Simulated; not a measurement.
**Geometry relaxation, with input and output: ZnSiO**

The run: geometry relaxation of ZnSiO (slab, 3 atoms in the cell). Method and program: DFT PBE+D3(BJ), scalar-relativistic, plane waves, PAW, PAW set soft_1.

The input holds or restrains some coordinates. Forces given for the steps count only the free coordinates.

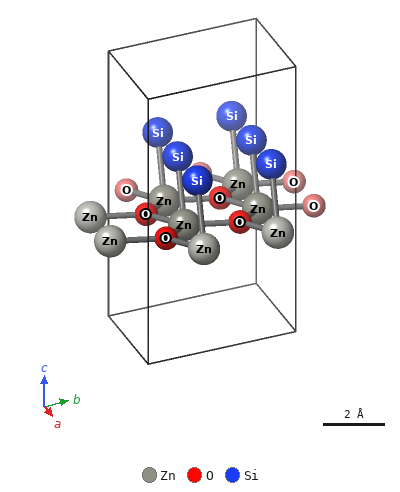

The structure as given in the input (ball-and-stick view of the 2 × 2 repeat of the cell, with the vacuum cut short, seen slightly off an axis; neighbours outside the cell are drawn fainter). An atom can appear more than once, as a periodic image.

Input
```yaml
crystal:
  lattice:
    - [3.2718507662, 0.0, 0.0]
    - [-1.6359253831, 2.8335058809, 0.0]
    - [0.0, 0.0, 15.5]
  atoms:
    - { symbol: Zn, position: [0.3333333333, 0.6666666667, 0.2580645161] }
    - { symbol: O, position: [0.6666666667, 0.3333333333, 0.2580645161] }
    - { symbol: Si, position: [1.0, 0.6666666667, 0.3909677419], spin: 2.0 }
basis:
  ecutwfc: 420
kpoints:
  mp_grid: { grid: [9, 9, 1] }
hamiltonian:
  xc: pbe
  pseudopotentials: { kind: paw, paw: { folder: soft_1 } }
  dispersion: d3bj
scf:
  occupations: { method: gaussian, width: 0.05 }
output:
  forces: true
  eigenvalues: true
  populations: true
magnetization:
  spin_polarized: true
relax:
  adjacent_minimum: "off"
  f_tol: 0.025
  max_steps: 30
  constraints: [{ sites: [] }, { sites: [2], fix: xy }]
efield:
  axis: 3
  dipole_correction: true
  ramp_width: 0.04
```

Machine: 1 thread of Arm Neoverse V2, 24 GiB of memory available, shared host.

Launched with:
```bash
dft run input.yaml --threads 1 --pin off --max-ram 3072MiB --backend cpu --events-out ev --progress --plain --runs-dir out
```

Output
```
Error: invalid value for `relax.constraints`: `sites: []` names no atom of the resolved cell
```

Outcome

```json
{"quantity": "outcome", "value": "refused by the program"}
```

What went wrong

The program refused the input: “invalid value for `relax.constraints`: `sites: []` names no atom of the resolved cell”

Cost: the PBE+D3(BJ) relaxation behind this (3 atoms in its input) lasted 0.06 s of wall time on one thread of Arm Neoverse V2. The machine was shared with other jobs. The program was a development build.
